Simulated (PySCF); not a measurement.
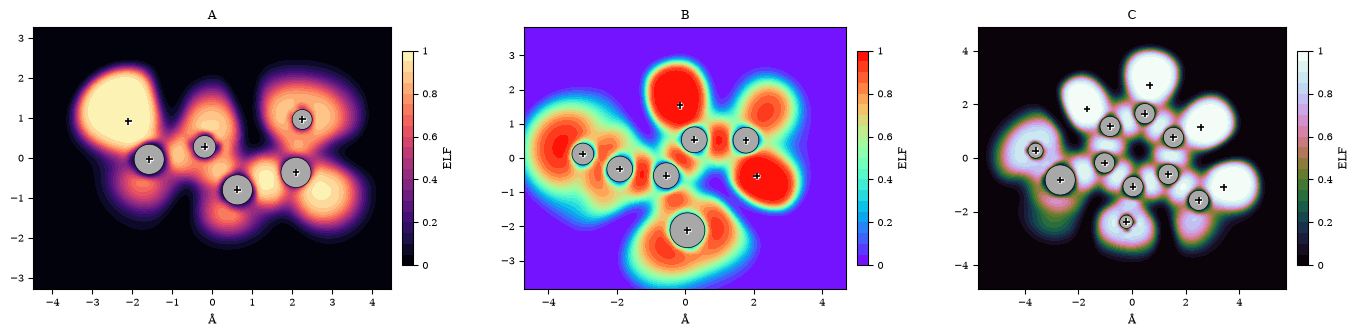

The electron localisation function of 3 systems, each on a plane through atoms (crosses mark nuclei in the plane; grey discs cover the cores).

These are results of PBE0/pcSseg-1, SCF density, gas phase, non-relativistic (PySCF 2.14.0), not measurements.

System 1: C7H6ClFO2S, the plane of atoms C2, C11 and C6. Geometry: GFN2-xTB.

```csv
atom,x (Å),y (Å),z (Å)
C,-2.3527,-1.2991,-0.1740
C,-1.2465,-0.3022,-0.0543
C,-1.4723,1.0698,-0.0308
C,-0.4343,1.9819,0.0844
C,0.8730,1.5353,0.1795
C,1.1101,0.1769,0.1650
S,2.7799,-0.4169,0.2755
O,2.8997,-1.4957,1.1956
O,3.6651,0.6956,0.3929
Cl,3.0366,-1.1719,-1.5942
C,0.0771,-0.7277,0.0470
F,0.3597,-2.0358,0.0150
H,-3.2716,-0.8199,-0.4989
H,-2.0830,-2.0823,-0.8794
H,-2.5281,-1.7745,0.7908
H,-2.4877,1.4285,-0.1086
H,-0.6461,3.0394,0.0963
H,1.7124,2.2049,0.2664
```

System 2: C3H5F3O (SMILES CO[C@H](F)C(F)F), the plane of atoms C1, O2 and C3. Geometry: GFN2-xTB.

```yaml
atoms:
  - { symbol: C, position_ang: [1.9069, 0.1346, -0.1098] }
  - { symbol: O, position_ang: [0.5680, 0.6077, -0.1436] }
  - { symbol: C, position_ang: [-0.3741, -0.3589, -0.0269] }
  - { symbol: F, position_ang: [-0.4049, -1.1546, -1.1668] }
  - { symbol: C, position_ang: [-1.7767, 0.2652, 0.1398] }
  - { symbol: F, position_ang: [-2.1874, 0.1199, 1.4205] }
  - { symbol: F, position_ang: [-1.7765, 1.5806, -0.1187] }
  - { symbol: H, position_ang: [2.0981, -0.5522, -0.9380] }
  - { symbol: H, position_ang: [2.1144, -0.3676, 0.8406] }
  - { symbol: H, position_ang: [2.5332, 1.0168, -0.2096] }
  - { symbol: H, position_ang: [-0.1898, -1.0654, 0.8047] }
  - { symbol: H, position_ang: [-2.5100, -0.2267, -0.5180] }
```

System 3: C4H4ClN (SMILES C/C=C(\Cl)C#N), the plane of atoms C2, C3 and C5. Geometry: GFN2-xTB, normal-mode sample at 300 K.

```xyz
10

C    -1.4830   -0.0888    0.1493
C     0.0049   -0.3808    0.1645
C     0.9930    0.4463   -0.1672
Cl    0.6546    2.0493   -0.6958
C     2.2837   -0.0219   -0.2364
N     3.2639   -0.6470   -0.1509
H    -1.9960   -0.5437    1.0438
H    -1.8090   -0.7072   -0.7244
H    -1.5854    0.9951    0.0130
H     0.2369   -1.4141    0.4125
```

> Match each panel to its system.

Panel A is system 2, C3H5F3O: the plane holds C, O, F and H. C–F (1.34 Å): the ELF peaks at about 0.85 between the atoms: a polar covalent bond. Panel B is system 3, C4H4ClN: the plane holds C, Cl, N and H. C–N (1.17 Å): the ELF peaks at about 0.85 between the atoms; a short, multiple covalent bond. Panel C is system 1, C7H6ClFO2S: the plane holds C, S, O, F and H. C–F (1.34 Å): the ELF peaks at about 0.85 between the atoms (a polar covalent bond).

Time and hardware: 3 timed runs behind this (PBE0/pcSseg-1 NMR shielding; inputs of 10 to 18 atoms) took 14 to 69 s of wall time each, on one thread of Intel Xeon Platinum 8488C. The hosts were shared with other jobs, which can slow a run.
